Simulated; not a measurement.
# La on Cu(111): change of the work function, part 2 of 5

Wanted: Δφ(θ) for La/Cu(111), starting from the fcc site.

Plane-wave DFT, PBE, built-in PAW (the session's first sound run).

So far, work function, upper face (eV): step 2 (the clean slab) 4.82.

### 3. The covered slab, k-mesh 5×5×1, coverage 0.111 ML

System of this step: La/Cu(111). The cell holds 37 atoms: 36 Cu and 1 La. Cell: a = 7.658 Å, b = 7.658 Å, c = 27.503 Å, α = 90.0°, β = 90.0°, γ = 60.0°. Vacuum lies along c.

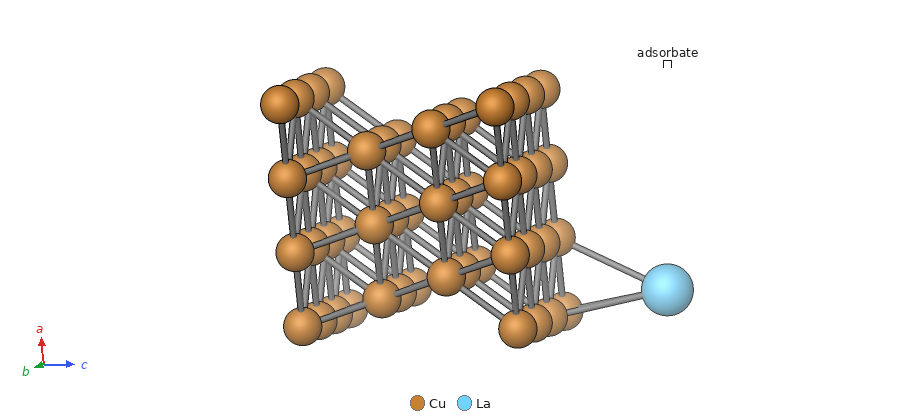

The cell of this step (copper orange, lanthanum blue). Some periodic images of atoms are drawn too.

The clean slab as it ended is repeated in the plane and the adsorbate is set on one face; the cell's size fixes the coverage, and the k-mesh shrinks with it to keep the sampling density about even. Adsorbate and upper layers relax, since the dipole depends on the height.

File input.yaml:

```yaml
crystal:
  lattice:
    - [7.6579664403, 1.0e-10, 0.0]
    - [3.8289832201, 6.6319934787, 0.0]
    - [0.0, 0.0, 27.5029371546]
  atoms:
    - { symbol: Cu, position: [0.0, 0.0, 0.3272377764] }
    - { symbol: Cu, position: [0.1111111111, 0.1111111111, 0.4030200269] }
    - { symbol: Cu, position: [0.2222222222, 0.2222222222, 0.4791985682] }
    - { symbol: Cu, position: [0.0, 0.0, 0.5549542473] }
    - { symbol: Cu, position: [0.0, 0.3333333333, 0.3272377764] }
    - { symbol: Cu, position: [0.1111111111, 0.4444444444, 0.4030200269] }
    - { symbol: Cu, position: [0.2222222222, 0.5555555556, 0.4791985682] }
    - { symbol: Cu, position: [0.0, 0.3333333333, 0.5549542473] }
    - { symbol: Cu, position: [0.0, 0.6666666667, 0.3272377764] }
    - { symbol: Cu, position: [0.1111111111, 0.7777777778, 0.4030200269] }
    - { symbol: Cu, position: [0.2222222222, 0.8888888889, 0.4791985682] }
    - { symbol: Cu, position: [0.0, 0.6666666667, 0.5549542473] }
    - { symbol: Cu, position: [0.3333333333, 0.0, 0.3272377764] }
    - { symbol: Cu, position: [0.4444444444, 0.1111111111, 0.4030200269] }
    - { symbol: Cu, position: [0.5555555556, 0.2222222222, 0.4791985682] }
    - { symbol: Cu, position: [0.3333333333, 0.0, 0.5549542473] }
    - { symbol: Cu, position: [0.3333333333, 0.3333333333, 0.3272377764] }
    - { symbol: Cu, position: [0.4444444444, 0.4444444444, 0.4030200269] }
    - { symbol: Cu, position: [0.5555555556, 0.5555555556, 0.4791985682] }
    - { symbol: Cu, position: [0.3333333333, 0.3333333333, 0.5549542473] }
    - { symbol: Cu, position: [0.3333333333, 0.6666666667, 0.3272377764] }
    - { symbol: Cu, position: [0.4444444444, 0.7777777778, 0.4030200269] }
    - { symbol: Cu, position: [0.5555555556, 0.8888888889, 0.4791985682] }
    - { symbol: Cu, position: [0.3333333333, 0.6666666667, 0.5549542473] }
    - { symbol: Cu, position: [0.6666666667, 0.0, 0.3272377764] }
    - { symbol: Cu, position: [0.7777777778, 0.1111111111, 0.4030200269] }
    - { symbol: Cu, position: [0.8888888889, 0.2222222222, 0.4791985682] }
    - { symbol: Cu, position: [0.6666666667, 0.0, 0.5549542473] }
    - { symbol: Cu, position: [0.6666666667, 0.3333333333, 0.3272377764] }
    - { symbol: Cu, position: [0.7777777778, 0.4444444444, 0.4030200269] }
    - { symbol: Cu, position: [0.8888888889, 0.5555555556, 0.4791985682] }
    - { symbol: Cu, position: [0.6666666667, 0.3333333333, 0.5549542473] }
    - { symbol: Cu, position: [0.6666666667, 0.6666666667, 0.3272377764] }
    - { symbol: Cu, position: [0.7777777778, 0.7777777778, 0.4030200269] }
    - { symbol: Cu, position: [0.8888888889, 0.8888888889, 0.4791985682] }
    - { symbol: Cu, position: [0.6666666667, 0.6666666667, 0.5549542473] }
    - { symbol: La, position: [0.1111111111, 0.1111111111, 0.6727622236] }
kpoints:
  mp_grid: { grid: [5, 5, 1] }
hamiltonian:
  xc: pbe
scf:
  occupations: { method: fermi_dirac, width: 0.1 }
  convergence: { dr2_threshold: 1.0e-08 }
efield:
  axis: 3
  dipole_correction: true
  ramp_position: 0.97
  ramp_width: 0.06
relax:
  f_tol: 0.02
  max_steps: 60
  constraints:
    - { sites: [0, 1, 4, 5, 8, 9, 12, 13, 16, 17, 20, 21, 24, 25, 28, 29, 32, 33] }
output:
  bader: true
  write_potential: true
  write_density: true
  volumetric_format: npy
```

Started as:

```
$ dft run input.yaml --threads 4 --pin off --max-ram 12288MiB --backend cpu --events-out ev --progress --plain --runs-dir out
```

Numbers of over 12 decimals in the logs are rounded to 6 here.

Output:

```text
[...]
Crystal: 37 atoms, lattice volume = 1396.808 Å³
Basis set: ecut = 420 eV, 27253 PW (Γ), exchange–correlation on 108×108×384 points (8 copies of the dense FFT grid, shifted against one another)
Bands: 417, of which v1, the nominal top of the filled ones, is band 348 counted from 1 (347 counted from 0)
Symmetry: 6 space group operations
[...]
k-points: 5 of 25 (time reversal used)
[...]
SCF iter   1: F=—  HF=-244747.799619 eV  |F-HF|=—  |Δ(HF+E_count)|=         —  Δρ=5.15e-2  dr2=1.94e2  ethr=1.77e-3  p=0.910 e·Å  D=1.18e-1 V/Å  ΔV_dip=-3.24 eV  dr2_dipole=7.03e1  V_vac-E_F(+/−)=1.92/5.16 eV  ⟨swp⟩=6.4  Hψ=8359  notcnv=0  defer=116
[...]
SCF iter  17: F=-244746.511807 eV  HF=-244746.511807 eV  |F-HF|=7.28e-8  |Δ(HF+E_count)|=   5.80e-8  Δρ=5.38e-7  dr2=7.71e-9  ethr=1.44e-12  p=0.640 e·Å  D=8.29e-2 V/Å  ΔV_dip=-2.28 eV  dr2_dipole=1.29e-10  V_vac-E_F(+/−)=2.54/4.83 eV  ⟨swp⟩=7.4  Hψ=14879  notcnv=0
SCF 1 converged in 17 iterations: F = -244746.511807 eV  dr2 = 7.71e-9
[...]
relax step   1: F+E_penalty+E_count = -244746.51180672 eV  Δ(F+E_penalty+E_count) = +0.000e0 eV  max|allowed force component| = 2.273e0 eV/Å  Δτ_max = 0.0000 Å  (17 SCF iters, accepted)
[...]
SCF iter  15: F=-244747.004195 eV  HF=-244747.004195 eV  |F-HF|=2.71e-9  |Δ(HF+E_count)|=   2.74e-9  Δρ=6.10e-7  dr2=4.91e-9  ethr=1.44e-12  p=0.675 e·Å  D=8.75e-2 V/Å  ΔV_dip=-2.41 eV  dr2_dipole=2.12e-10  V_vac-E_F(+/−)=2.43/4.83 eV  ⟨swp⟩=7.2  Hψ=14305  notcnv=0
SCF 2 converged in 15 iterations: F = -244747.004195 eV  dr2 = 4.91e-9
[...]
relax step   2: F+E_penalty+E_count = -244747.00419483 eV  Δ(F+E_penalty+E_count) = -4.924e-1 eV  max|allowed force component| = 2.416e0 eV/Å  Δτ_max = 0.1949 Å  (15 SCF iters, accepted)
SCF iter   1: F=—  HF=-244747.544100 eV  |F-HF|=—  |Δ(HF+E_count)|=         —  Δρ=2.37e-3  dr2=1.31e-1  ethr=2.06e-4  p=0.675 e·Å  D=8.75e-2 V/Å  ΔV_dip=-2.41 eV  dr2_dipole=2.29e-2  V_vac-E_F(+/−)=2.43/4.84 eV  ⟨swp⟩=5.6  Hψ=4837  notcnv=0  defer=170
[...]
SCF iter  15: F=-244747.526072 eV  HF=-244747.526072 eV  |F-HF|=7.31e-9  |Δ(HF+E_count)|=   1.31e-8  Δρ=2.87e-7  dr2=1.33e-9  ethr=1.44e-12  p=0.711 e·Å  D=9.21e-2 V/Å  ΔV_dip=-2.53 eV  dr2_dipole=2.70e-11  V_vac-E_F(+/−)=2.30/4.84 eV  ⟨swp⟩=9.2  Hψ=13863  notcnv=0
SCF 3 converged in 15 iterations: F = -244747.526072 eV  dr2 = 1.33e-9
relax step   3: F+E_penalty+E_count = -244747.52607199 eV  Δ(F+E_penalty+E_count) = -5.219e-1 eV  max|allowed force component| = 2.348e0 eV/Å  Δτ_max = 0.1943 Å  (15 SCF iters, accepted)
[...]
relax step   4: F+E_penalty+E_count = -244747.98596289 eV  Δ(F+E_penalty+E_count) = -4.599e-1 eV  max|allowed force component| = 1.907e0 eV/Å  Δτ_max = 0.1957 Å  (14 SCF iters, accepted)
[...]
relax step   5: F+E_penalty+E_count = -244748.29589433 eV  Δ(F+E_penalty+E_count) = -3.099e-1 eV  max|allowed force component| = 9.858e-1 eV/Å  Δτ_max = 0.1969 Å  (14 SCF iters, accepted)
[...]
relax step   6: F+E_penalty+E_count = -244748.45884224 eV  Δ(F+E_penalty+E_count) = -1.629e-1 eV  max|allowed force component| = 4.905e-1 eV/Å  Δτ_max = 0.2000 Å  (14 SCF iters, accepted)
[...]
relax step   7: F+E_penalty+E_count = -244748.48640999 eV  Δ(F+E_penalty+E_count) = -2.757e-2 eV  max|allowed force component| = 3.698e-1 eV/Å  Δτ_max = 0.1252 Å  (13 SCF iters, accepted)
[...]
relax step   8: F+E_penalty+E_count = -244748.49473009 eV  Δ(F+E_penalty+E_count) = -8.320e-3 eV  max|allowed force component| = 4.050e-2 eV/Å  Δτ_max = 0.0371 Å  (11 SCF iters, accepted)
SCF iter   1: F=—  HF=-244748.495381 eV  |F-HF|=—  |Δ(HF+E_count)|=         —  Δρ=3.77e-4  dr2=1.20e-3  ethr=3.42e-6  p=0.735 e·Å  D=9.52e-2 V/Å  ΔV_dip=-2.62 eV  dr2_dipole=7.89e-5  V_vac-E_F(+/−)=2.23/4.85 eV  ⟨swp⟩=2.2  Hψ=3607  notcnv=0  defer=179
[...]
SCF iter   9: F=-244748.495381 eV  HF=-244748.495381 eV  |F-HF|=2.58e-8  |Δ(HF+E_count)|=   1.42e-8  Δρ=7.94e-7  dr2=7.25e-9  ethr=1.44e-12  p=0.735 e·Å  D=9.52e-2 V/Å  ΔV_dip=-2.62 eV  dr2_dipole=5.41e-10  V_vac-E_F(+/−)=2.23/4.85 eV  ⟨swp⟩=7.4  Hψ=14947  notcnv=0
SCF 9 converged in 9 iterations: F = -244748.495381 eV  dr2 = 7.25e-9
relax step   9: F+E_penalty+E_count = -244748.49538104 eV  Δ(F+E_penalty+E_count) = -6.509e-4 eV  max|allowed force component| = 3.636e-3 eV/Å  Δτ_max = 0.0075 Å  (9 SCF iters, accepted)
NSCF: frozen V_eff on 5 k-points
[...]
SCF converged after 9 iterations
Free energy (F): -244748.495381 eV
[...]
Internal energy: -244748.033608 eV  (E = F + TS)
E sigma→0 (E₀):  -244748.264494 eV
Entropy (-TS):   -0.461773 eV (-12.480 meV/atom)
Fermi energy:    3.118189 eV
Dipole field:    D = 0.095197 V/Å  (p = 0.734852 e·Å, saw-weighted, corrected)
Work function:   Φ+ = 2.2332 eV   Φ− = 4.8514 eV
[...]
--- Forces (eV/Å), atoms counted from 1 ---
  atom   1  Cu     0.00122577     0.00070770    -0.01684974
  atom   2  Cu    -0.00000000     0.00000000    -0.09400462
  atom   3  Cu    -0.00077595    -0.00044799    -0.00149237
  atom   4  Cu     0.00314846     0.00181776     0.00007281
  atom   5  Cu     0.00000000    -0.00141540    -0.01684974
  atom   6  Cu     0.03681854     0.03715625     0.02562083
  atom   7  Cu    -0.00074273     0.00042881     0.00109767
  atom   8  Cu     0.00000000    -0.00363553     0.00007281
  atom   9  Cu    -0.00773481     0.00446569    -0.00378942
  atom  10  Cu    -0.01376899    -0.05046391     0.02562083
  atom  11  Cu    -0.00000000     0.00089599    -0.00149237
  atom  12  Cu    -0.00020995     0.00012122    -0.00086067
  atom  13  Cu    -0.00122577     0.00070770    -0.01684974
  atom  14  Cu     0.05058752     0.01330766     0.02562083
  atom  15  Cu     0.00000000    -0.00085763     0.00109767
  atom  16  Cu    -0.00314846     0.00181776     0.00007281
  atom  17  Cu    -0.00172383    -0.00099525     0.01142785
  atom  18  Cu    -0.00000000    -0.00000000     0.14180468
  atom  19  Cu     0.00074273     0.00042881     0.00109767
  atom  20  Cu     0.00071222     0.00041120     0.00006582
  atom  21  Cu    -0.00000000     0.00199051     0.01142785
  atom  22  Cu     0.01376899    -0.05046391     0.02562083
  atom  23  Cu     0.00025291    -0.00014602     0.00194079
  atom  24  Cu     0.00000000    -0.00082240     0.00006582
  atom  25  Cu     0.00000000    -0.00893139    -0.00378942
  atom  26  Cu    -0.05058752     0.01330766     0.02562083
  atom  27  Cu     0.00077595    -0.00044799    -0.00149237
  atom  28  Cu     0.00000000    -0.00024243    -0.00086067
  atom  29  Cu     0.00172383    -0.00099525     0.01142785
  atom  30  Cu    -0.03681854     0.03715625     0.02562083
  atom  31  Cu    -0.00000000     0.00029204     0.00194079
  atom  32  Cu    -0.00071222     0.00041120     0.00006582
  atom  33  Cu     0.00773481     0.00446569    -0.00378942
  atom  34  Cu     0.00000000     0.00000000    -0.17569047
  atom  35  Cu    -0.00025291    -0.00014602     0.00194079
  atom  36  Cu     0.00020995     0.00012122    -0.00086067
  atom  37  La     0.00000000     0.00000000    -0.00080585
  max |Σ_I F_I| component: 1.33e-4 eV/Å
--- Band table (eV; the first three rows and the last of 5) ---
  k-point 0: bands = [... 344 lower, 2.4101, 2.4101, 2.5671, 2.5823, 2.5823, 2.6061, 2.6763, 3.8162, ... 65 higher]
  k-point 1: bands = [... 344 lower, 2.1336, 2.3183, 2.3936, 2.9489, 3.0166, 3.0393, 3.3669, 3.6701, ... 65 higher]
  k-point 2: bands = [... 344 lower, 2.8748, 2.8779, 3.0780, 3.2980, 3.5013, 3.5065, 3.6630, 3.7182, ... 65 higher]
  k-point 4: bands = [... 344 lower, 2.9382, 3.0015, 3.1062, 3.3605, 3.4369, 3.4772, 3.7130, 3.7381, ... 65 higher]
--- Relaxed structure (9 steps of the walk, 9 accepted, 0 SCFs on fresh bases) ---
  F+E_penalty+E_count = -244748.49538104 eV   max|allowed force component| = 3.636e-3 eV/Å
  atoms:
    - { symbol: Cu, position: [1.1111113280699722e-11, 1.111111328069972e-11, 0.3272377764] }
    - { symbol: Cu, position: [0.111111, 0.111111, 0.4030200269] }
    - { symbol: Cu, position: [0.222854, 0.222854, 0.478292] }
    - { symbol: Cu, position: [-0.00412346, -0.00412346, 0.552672] }
    - { symbol: Cu, position: [1.1111167541599798e-11, 0.333333, 0.3272377764] }
    - { symbol: Cu, position: [0.111111, 0.444444, 0.4030200269] }
    - { symbol: Cu, position: [0.222895, 0.555219, 0.480862] }
    - { symbol: Cu, position: [-0.00412346, 0.341580, 0.552672] }
    - { symbol: Cu, position: [-2.2222168549745902e-11, 0.666667, 0.3272377764] }
    - { symbol: Cu, position: [0.111111, 0.777778, 0.4030200269] }
    - { symbol: Cu, position: [0.222854, 0.887625, 0.478292] }
    - { symbol: Cu, position: [-2.8359392319710075e-5, 0.666681, 0.557819] }
    - { symbol: Cu, position: [0.333333, 1.1111113280699718e-11, 0.3272377764] }
    - { symbol: Cu, position: [0.444444, 0.111111, 0.4030200269] }
    - { symbol: Cu, position: [0.555219, 0.222895, 0.480862] }
    - { symbol: Cu, position: [0.341580, -0.00412346, 0.552672] }
    - { symbol: Cu, position: [0.333333, 0.333333, 0.3272377764] }
    - { symbol: Cu, position: [0.444444, 0.444444, 0.4030200269] }
    - { symbol: Cu, position: [0.555219, 0.555219, 0.480862] }
    - { symbol: Cu, position: [0.331782, 0.331782, 0.558832] }
    - { symbol: Cu, position: [0.333333, 0.666667, 0.3272377764] }
    - { symbol: Cu, position: [0.444444, 0.777778, 0.4030200269] }
    - { symbol: Cu, position: [0.558971, 0.887181, 0.478522] }
    - { symbol: Cu, position: [0.331782, 0.669769, 0.558832] }
    - { symbol: Cu, position: [0.666667, -2.2222204306928902e-11, 0.3272377764] }
    - { symbol: Cu, position: [0.777778, 0.111111, 0.4030200269] }
    - { symbol: Cu, position: [0.887625, 0.222854, 0.478292] }
    - { symbol: Cu, position: [0.666681, -2.835939231985852e-5, 0.557819] }
    - { symbol: Cu, position: [0.666667, 0.333333, 0.3272377764] }
    - { symbol: Cu, position: [0.777778, 0.444444, 0.4030200269] }
    - { symbol: Cu, position: [0.887181, 0.558971, 0.478522] }
    - { symbol: Cu, position: [0.669769, 0.331782, 0.558832] }
    - { symbol: Cu, position: [0.666667, 0.666667, 0.3272377764] }
    - { symbol: Cu, position: [0.777778, 0.777778, 0.4030200269] }
    - { symbol: Cu, position: [0.887181, 0.887181, 0.478522] }
    - { symbol: Cu, position: [0.666681, 0.666681, 0.557819] }
    - { symbol: La, position: [0.111111, 0.111111, 0.633920] }
--- Bader charges: 37 sites ---
  site symbol  charge [e]  shift [e]
     0     Cu     -0.0234     0.0002
     1     Cu      0.0226     0.0002
     2     Cu      0.0079     0.0001
     3     Cu     -0.2606     0.0000
     4     Cu     -0.0234     0.0002
     5     Cu      0.0250     0.0002
     6     Cu      0.0216     0.0001
     7     Cu     -0.2606     0.0000
     8     Cu     -0.0244     0.0002
     9     Cu      0.0250     0.0002
    10     Cu      0.0079     0.0001
    11     Cu     -0.0548     0.0001
    12     Cu     -0.0234     0.0002
    13     Cu      0.0250     0.0002
    14     Cu      0.0217     0.0001
    15     Cu     -0.2606     0.0000
    16     Cu     -0.0218     0.0001
    17     Cu      0.0260     0.0002
    18     Cu      0.0216     0.0001
    19     Cu     -0.1073     0.0001
    20     Cu     -0.0218     0.0001
    21     Cu      0.0250     0.0002
    22     Cu      0.0028     0.0001
    23     Cu     -0.1073     0.0001
    24     Cu     -0.0244     0.0002
    25     Cu      0.0250     0.0002
    26     Cu      0.0078     0.0001
    27     Cu     -0.0548     0.0001
    28     Cu     -0.0218     0.0001
    29     Cu      0.0250     0.0002
    30     Cu      0.0028     0.0001
    31     Cu     -0.1073     0.0001
    32     Cu     -0.0244     0.0002
    33     Cu      0.0131     0.0001
    34     Cu      0.0028     0.0001
    35     Cu     -0.0548     0.0001
    36     La      1.1685     0.0007
  estimated error of the sums over rays = 3.3e-4 e
```

Run time: 35 min. Hardware: 4 threads of Arm Neoverse V1, shared host; peak memory 8.5 GiB.

Step by step:

| step | energy less that of the first step (eV) | largest force component (eV/Å) |
| --- | --- | --- |
| 1 | 0.0000 | 2.2729 |
| 2 | -0.4924 | 2.4160 |
| 3 | -1.0143 | 2.3481 |
| 4 | -1.4742 | 1.9074 |
| 5 | -1.7841 | 0.9858 |
| 6 | -1.9470 | 0.4904 |
| 7 | -1.9746 | 0.3698 |
| 8 | -1.9829 | 0.0405 |
| 9 | -1.9836 | 0.0036 |

Forces are held to the 6 operations that the run works with; a distortion that breaks them can't arise in this run.

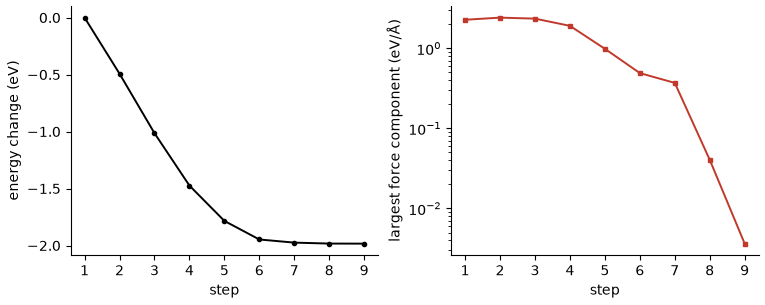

Energy and largest force along the relaxation.

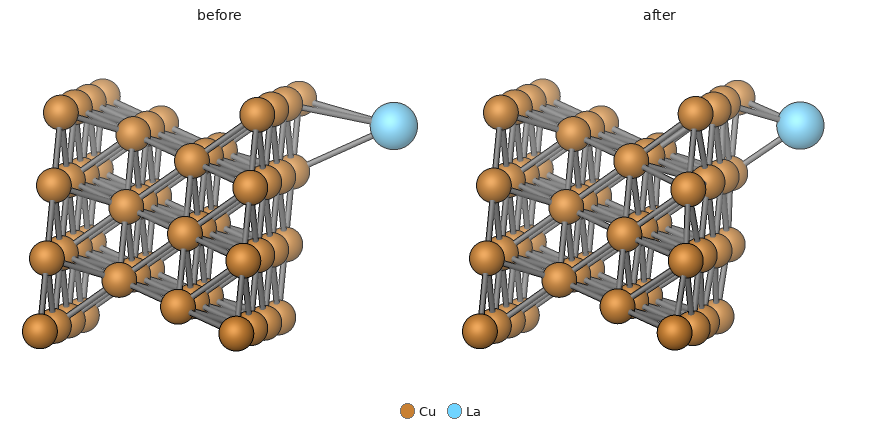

The structure before and after the relaxation, drawn at the same scale.

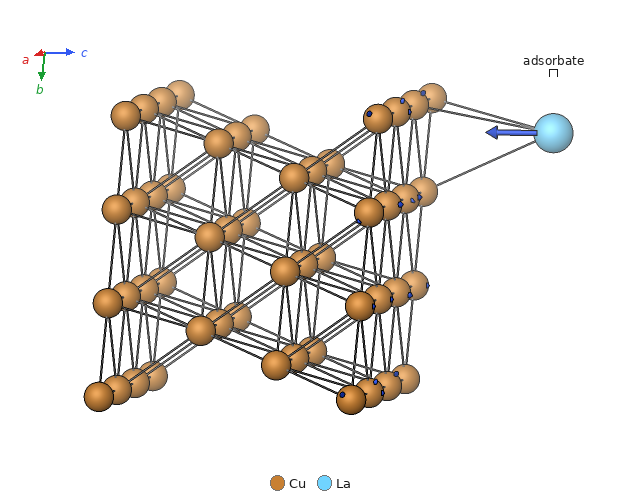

Displacements in the relaxation, exaggerated; the longest in the cell stands for 1.07 Å. Some periodic images of atoms are drawn too.

The atoms that moved most (Å):

| atom | dx | dy | dz | length |
| --- | --- | --- | --- | --- |
| La37 | 0.000 | 0.000 | -1.068 | 1.068 |
| Cu20 | -0.018 | -0.010 | 0.107 | 0.109 |
| Cu32 | 0.018 | -0.010 | 0.107 | 0.109 |
| Cu24 | 0.000 | 0.021 | 0.107 | 0.109 |
| Cu8 | 0.000 | 0.055 | -0.063 | 0.083 |
| Cu4 | -0.047 | -0.027 | -0.063 | 0.083 |
| Cu16 | 0.047 | -0.027 | -0.063 | 0.083 |
| Cu28 | 0.000 | 0.000 | 0.079 | 0.079 |

Final coordinates:

```
Cu La
1.0
     7.65797    0.00000    0.00000
     3.82898    6.63199    0.00000
     0.00000    0.00000   27.50294
Cu La
36 1
Direct
  0.00000 0.00000 0.32724
  0.11111 0.11111 0.40302
  0.22285 0.22285 0.47829
  0.99588 0.99588 0.55267
  0.00000 0.33333 0.32724
  0.11111 0.44444 0.40302
  0.22289 0.55522 0.48086
  0.99588 0.34158 0.55267
  0.00000 0.66667 0.32724
  0.11111 0.77778 0.40302
  0.22285 0.88762 0.47829
  0.99997 0.66668 0.55782
  0.33333 0.00000 0.32724
  0.44444 0.11111 0.40302
  0.55522 0.22289 0.48086
  0.34158 0.99588 0.55267
  0.33333 0.33333 0.32724
  0.44444 0.44444 0.40302
  0.55522 0.55522 0.48086
  0.33178 0.33178 0.55883
  0.33333 0.66667 0.32724
  0.44444 0.77778 0.40302
  0.55897 0.88718 0.47852
  0.33178 0.66977 0.55883
  0.66667 0.00000 0.32724
  0.77778 0.11111 0.40302
  0.88762 0.22285 0.47829
  0.66668 0.99997 0.55782
  0.66667 0.33333 0.32724
  0.77778 0.44444 0.40302
  0.88718 0.55897 0.47852
  0.66977 0.33178 0.55883
  0.66667 0.66667 0.32724
  0.77778 0.77778 0.40302
  0.88718 0.88718 0.47852
  0.66668 0.66668 0.55782
  0.11111 0.11111 0.63392
```

This step gave:

```yaml
energy_at_zero_smearing: -244748.2645 eV
work_function_upper_face: 2.233 eV
work_function_lower_face: 4.851 eV
dipole_along_the_normal: 0.7349 e·Å
step_between_the_vacuum_levels: -2.618 eV
```

Running mean over 2.084 Å of the planar mean; the ramp of the sawtooth is left out. Table of electron's electrostatic potential energy less the Fermi level by z:

| z (Å) | electron's electrostatic potential energy less the Fermi level (eV) |
| --- | --- |
| 4 | 4.85 |
| 5 | 4.85 |
| 6 | 4.80 |
| 7 | 4.17 |
| 8 | -2.67 |
| 9 | -8.46 |
| 10 | -8.73 |
| 11 | -8.82 |
| 12 | -8.72 |
| 13 | -8.82 |
| 14 | -8.50 |
| 15 | -8.61 |
| 16 | -6.61 |
| 17 | -0.241 |
| 18 | 0.321 |
| 19 | 1.52 |
| 20 | 2.12 |
| 21 | 2.21 |
| 22 | 2.23 |
| 23 | 2.23 |
| 24 | 2.23 |

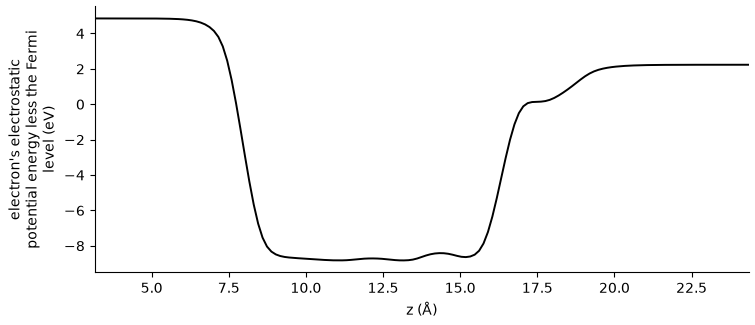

Electron's electrostatic potential energy less the Fermi level, plotted against z.

The relaxation took 9 steps and lowered the energy by 2.0 eV; the largest force on the free atoms ends at 0.0036 eV/Å.

The covered face has 2.23 eV, -2.59 eV against the clean one; the bare back face has moved by +0.03 eV, a measure of how thin the slab is.

(Continued in part 3 of 5.)

[Logs are printed without paths, hosts, clocks, repeated set-up lines and the standing remarks that a program may print on its own settings, such as how far it seeks lower states.]

[Hosts, paths, dates, database ids (printed as entryN), source tags and the programs' standing remarks are cut or masked in the printed files.]

[Maps of the electrostatic potential energy from the program leave out the sawtooth potential of an applied field or a dipole correction, so their vacuum need not be flat; planar profiles and work functions include it.]
